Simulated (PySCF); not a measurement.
**C4H7FSeSi2: density, localisation and related maps**

Input file:

```
{"job": {"kind": "uv", "xc": "PBE0", "basis": "def2-SVPD", "nstates": 8, "ntriplets": 3}, "charge": 0, "multiplicity": 1}
C     -3.227981     1.102379    -1.599310
C     -2.490184     0.417200    -0.944982
C     -1.601430    -0.369685    -0.185808
C     -2.019680    -1.408340     0.535743
F     -3.303282    -1.783030     0.598609
Si     0.213580     0.134126    -0.258624
Se     1.395609    -1.301191     1.070656
Si     3.511169    -0.474388     0.825794
H     -3.886083     1.689098    -2.167519
H     -1.379392    -2.043735     1.133026
H      0.711770     0.030244    -1.631102
H      0.384682     1.496859     0.247740
H      3.850024    -0.529885    -0.591459
H      4.325616    -1.360468     1.640505
H      3.511169     0.903151     1.304818
```

Launched as:

```sh
OMP_NUM_THREADS=1 python probes_run.py task.json out
```

Geometry: GFN2-xTB.

The calculation used PBE0/def2-SVPD, SCF density, gas phase (PySCF).

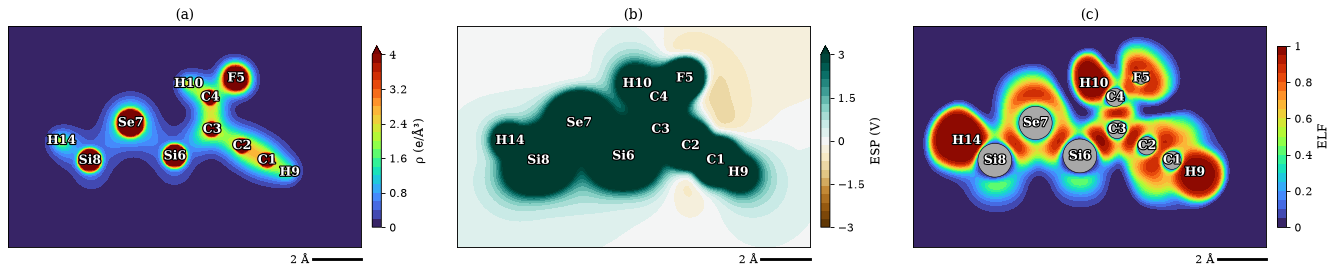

Figure 1. (a) electron density; (b) electrostatic potential; (c) electron localisation function on the plane of atoms C3, C4 and F5. Grey discs cover the atomic cores in the ELF map.

Q: What does the map show?

A:
- The plane passes through C, F, Si, Se and H nuclei.
- C–C (1.20 Å): ρ at the midpoint is about 2.7 e/Å³; the ELF peaks at about 0.80 between the atoms; a short, multiple covalent bond.
- C–F (1.34 Å): the density is about 2.3 e/Å³ at the midpoint; the ELF peaks at about 0.85 between the atoms; a polar covalent bond.
- C–Si (1.89 Å): ρ at the midpoint is about 0.92 e/Å³; the ELF peaks at about 0.95 between the atoms (a covalent bond).
- Si–Se (2.28 Å): the density is about 0.7 e/Å³ at the midpoint, with its minimum of 0.56 e/Å³ about 0.8 Å from Si; the ELF peaks at about 0.90 between the atoms; a covalent bond.
- C–H (1.05 Å): the density is about 2.1 e/Å³ at the midpoint; the ELF climbs to about 1 towards the hydrogen, as it does in any bond to H (an ordinary covalent bond to hydrogen).
- The ELF also peaks beside Se7, away from the bonds: lone-pair regions.
- In this plane, outside the dense part of the molecule, the potential is most negative (−0.9 V) near F5.

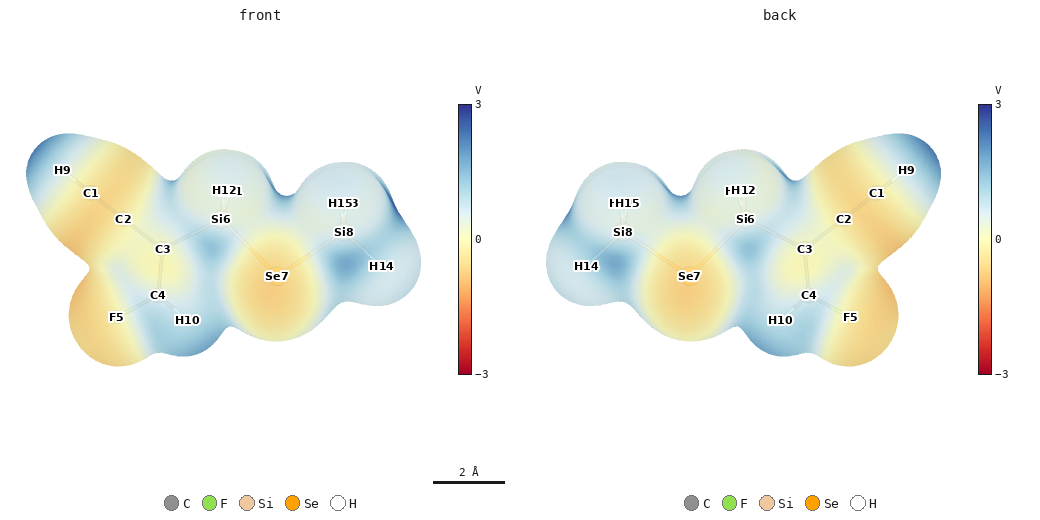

Figure 2. The electrostatic potential painted on the density surface at 0.004 e/bohr³, seen from the front and from behind; red is negative and blue positive.

Q: Where is the surface potential most negative and most positive?

A: The most negative region (about −0.8 V) lies over C1, C2 and F5, the most positive (about +2.4 V) over Si8.

Q: How polar is the molecule by this calculation?

A: Its dipole moment is 1.98 D.

Run time: a run of the TDDFT PBE0/def2-SVPD calculation behind this (15 atoms in its input) took 60 s (wall time) on one thread of Arm Neoverse V2, with a peak memory of 1 GiB. The host was shared with other jobs.
